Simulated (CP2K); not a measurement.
**AM1 run of GeH3F (fluorogermane)**

What is the vertical ionisation energy of GeH3F (fluorogermane) at AM1? 

Program for the calculation: CP2K 2026.2.

5 further runs of the same task are left out: 4 that didn't finish, 1 set aside as unsound or not needed.

**1. The structure to begin with**

The species is GeH3F (5 atoms), meant as a singlet with charge 0. As SMILES, `[F][GeH3]`. The shape is that of a PBE0-D4/def2-TZVP optimisation.

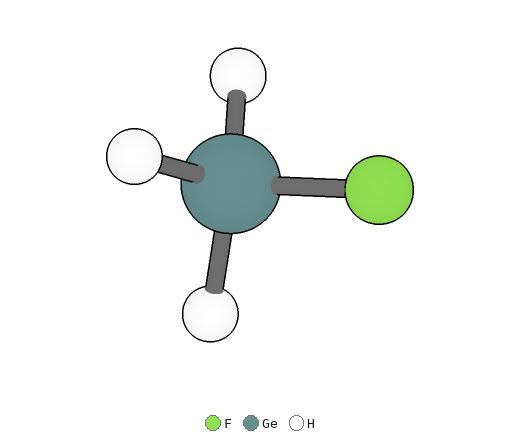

The structure, seen from a chosen angle (fluorine green, germanium teal, hydrogen white).

**2. A single-point energy at AM1**

The input, molecule.xyz:

```xyz
5

F     -1.046500     0.474300     1.162200
Ge     0.068200    -0.041600    -0.072800
H      1.331000    -0.512000     0.658600
H     -0.627800    -1.178000    -0.831200
H      0.325100     1.183600    -0.958100
```

The input, calc.inp:

```
&GLOBAL
   PROJECT calc
   RUN_TYPE ENERGY
   PRINT_LEVEL MEDIUM
&END GLOBAL

&FORCE_EVAL
   METHOD QUICKSTEP
   &DFT
      &QS
         METHOD AM1
         EPS_DEFAULT 1.0E-10
         &SE
            &COULOMB
               CUTOFF [angstrom] 50
               RC_RANGE [angstrom] 0
            &END COULOMB
            &EXCHANGE
               CUTOFF [angstrom] 50
               RC_RANGE [angstrom] 0
            &END EXCHANGE
         &END SE
      &END QS
      &POISSON
         PERIODIC NONE
         POISSON_SOLVER ANALYTIC
      &END POISSON
      &SCF
         SCF_GUESS ATOMIC
         EPS_SCF 1.0E-06
         MAX_SCF 100
         ADDED_MOS 2
         &DIAGONALIZATION
            ALGORITHM STANDARD
         &END DIAGONALIZATION
         &MIXING
            METHOD DIRECT_P_MIXING
            ALPHA 0.4
         &END MIXING
      &END SCF
      &PRINT
         &MOMENTS
            PERIODIC F
            REFERENCE COM
            MAX_MOMENT 1
         &END MOMENTS
         &MO ON
            ENERGIES T
            OCCUPATION_NUMBERS T
            NDIGITS 6
            &EACH
               QS_SCF 0
            &END EACH
            ADD_LAST NUMERIC
         &END MO
         &HIRSHFELD OFF
         &END HIRSHFELD
      &END PRINT
   &END DFT
   &SUBSYS
      &CELL
         ABC 12.4 12.4 12.1
         PERIODIC NONE
      &END CELL
      &TOPOLOGY
         COORD_FILE_NAME molecule.xyz
         COORD_FILE_FORMAT XYZ
         &CENTER_COORDINATES
         &END CENTER_COORDINATES
      &END TOPOLOGY
   &END SUBSYS
&END FORCE_EVAL
```

Run with:

```sh
OMP_NUM_THREADS=1 cp2k.psmp calc.inp > calc.out
```

The log of the run:

```text
CP2K| version string:                                       CP2K version 2026.2
[...]
 GLOBAL| Method name                                                        CP2K
[...]
 GLOBAL| Run type                                                         ENERGY
[...]
                             - Atoms:                                          5
[...]
                             - Spherical basis functions:                     11
[...]
 Number of electrons:                                                         14
[...]
     1 P_Mix/Diag. 0.40E+00    0.0     0.69019842       -20.3814479820 -2.04E+01
[...]
    16 DIIS/Diag.  0.47E-07    0.0     0.00000008       -22.3698874363 -5.36E-13
  *** SCF run converged in    16 steps ***
  Core-core repulsion energy [eV]:                            414.00030095051056
  Core Hamiltonian energy [eV]:                             -1001.86442035966252
  Two-electron integral energy [eV]:                          -41.70294889664302
  Electronic energy [eV]:                                   -1022.71589480798400
  Total energy [eV]:                                         -608.71559385747355
  Atomic reference energy [eV]:                               606.66664902632670
  Heat of formation [kcal/mol]:                               -47.24979402717490
[...]
 SE_DIPOLE| Moment [Debye]         -1.35073186       0.62479783       1.49680797
 SE_DIPOLE| Derivative [a.u.]       0.00000000       0.00000000       0.00000000
 ENERGY| Total FORCE_EVAL ( QS ) energy [hartree]            -22.369887436313164
[...]
```

It took 0.26 s on 1 thread of Arm Neoverse V1, shared host.

**3. The doublet cation at the same level**

molecule.xyz is that of step 2.

The input, run.inp:

```
&FORCE_EVAL
 METHOD Quickstep
 &DFT
  CHARGE 1
  MULTIPLICITY 2
  UNRESTRICTED_KOHN_SHAM T
  ! Quickstep
  &QS
   METHOD AM1
   EPS_DEFAULT 1.0E-10
   &SE
    &COULOMB
     CUTOFF [angstrom] 50
     RC_RANGE [angstrom] 0
    &END COULOMB
    &EXCHANGE
     CUTOFF [angstrom] 50
     RC_RANGE [angstrom] 0
    &END EXCHANGE
   &END SE
  &END QS
  &POISSON
   PERIODIC NONE
   POISSON_SOLVER ANALYTIC
  &END POISSON
  ! SCF settings
  &SCF
   SCF_GUESS ATOMIC
   EPS_SCF 1.0E-06
   MAX_SCF 100
   ADDED_MOS 2
   &DIAGONALIZATION
    ALGORITHM STANDARD
   &END DIAGONALIZATION
   &MIXING
    METHOD DIRECT_P_MIXING
    ALPHA 0.4
   &END MIXING
  &END SCF
  ! extra output
  &PRINT
   &MOMENTS
    PERIODIC F
    REFERENCE COM
    MAX_MOMENT 1
   &END MOMENTS
   &MO ON
    ENERGIES T
    OCCUPATION_NUMBERS T
    NDIGITS 6
    &EACH
     QS_SCF 0
    &END EACH
    ADD_LAST NUMERIC
   &END MO
   &HIRSHFELD OFF
   &END HIRSHFELD
  &END PRINT
 &END DFT
 ! atoms, cell and kinds
 &SUBSYS
  ! vacuum box
  &CELL
   ABC 12.4 12.4 12.1
   PERIODIC NONE
  &END CELL
  &TOPOLOGY
   COORD_FILE_NAME molecule.xyz
   COORD_FILE_FORMAT XYZ
   &CENTER_COORDINATES
   &END CENTER_COORDINATES
  &END TOPOLOGY
 &END SUBSYS
&END FORCE_EVAL

&GLOBAL
 PROJECT run
 RUN_TYPE ENERGY
 PRINT_LEVEL MEDIUM
&END GLOBAL
```

Run with:

```sh
OMP_NUM_THREADS=1 cp2k.psmp -i run.inp > run.out 2>&1
```

The log of the run:

```text
CP2K| version string:                                       CP2K version 2026.2
[...]
 GLOBAL| Method name                                                        CP2K
[...]
 GLOBAL| Run type                                                         ENERGY
[...]
                             - Atoms:                                          5
[...]
                             - Spherical basis functions:                     11
[...]
 Number of electrons:                                                          7
[...]
     1 P_Mix/Diag. 0.40E+00    0.0     0.39047546       -19.8286875354 -1.98E+01
[...]
    61 DIIS/Diag.  0.27E-06    0.0     0.00000093       -21.9608201155 -8.47E-12
  *** SCF run converged in    61 steps ***
  Core-core repulsion energy [eV]:                            414.00030095051056
  Core Hamiltonian energy [eV]:                              -963.14850436600420
  Two-electron integral energy [eV]:                          -96.87220510190619
  Electronic energy [eV]:                                   -1011.58460691695723
  Total energy [eV]:                                         -597.58430596644689
  Atomic reference energy [eV]:                               606.66664902632670
  Heat of formation [kcal/mol]:                               209.44382315227142
[...]
 SE_DIPOLE| Moment [Debye]         -1.59475044       1.64812292       1.36166918
 SE_DIPOLE| Derivative [a.u.]       0.00000000       0.00000000       0.00000000
 ENERGY| Total FORCE_EVAL ( QS ) energy [hartree]            -21.960820115455657
[...]
```

Run time: 0.39 s. Hardware: 1 thread of Arm Neoverse V1, shared host.

**4. Summary of results**

Level: AM1.

| quantity | value |
| --- | --- |
| singlet GeH3F: total energy | -22.36989 Eh |
| singlet GeH3F: dipole moment | 2.11 D |
| singlet GeH3F: HOMO energy | -11.42 eV |
| singlet GeH3F: LUMO energy | 0.66 eV |
| singlet GeH3F: HOMO–LUMO gap | 12.08 eV |
| singlet GeH3F: heat of formation | -47.2 kcal/mol |
| doublet cation: total energy | -21.96082 Eh |
| doublet cation: HOMO energy (highest over α and β) | -17.64 eV |
| doublet cation: LUMO energy (lowest over α and β) | -10.80 eV |
| doublet cation: heat of formation | 209.4 kcal/mol |
| vertical ionisation energy (to the doublet cation) | 11.131 eV |

Removing an electron at fixed nuclei costs 11.13 eV (257 kcal/mol).
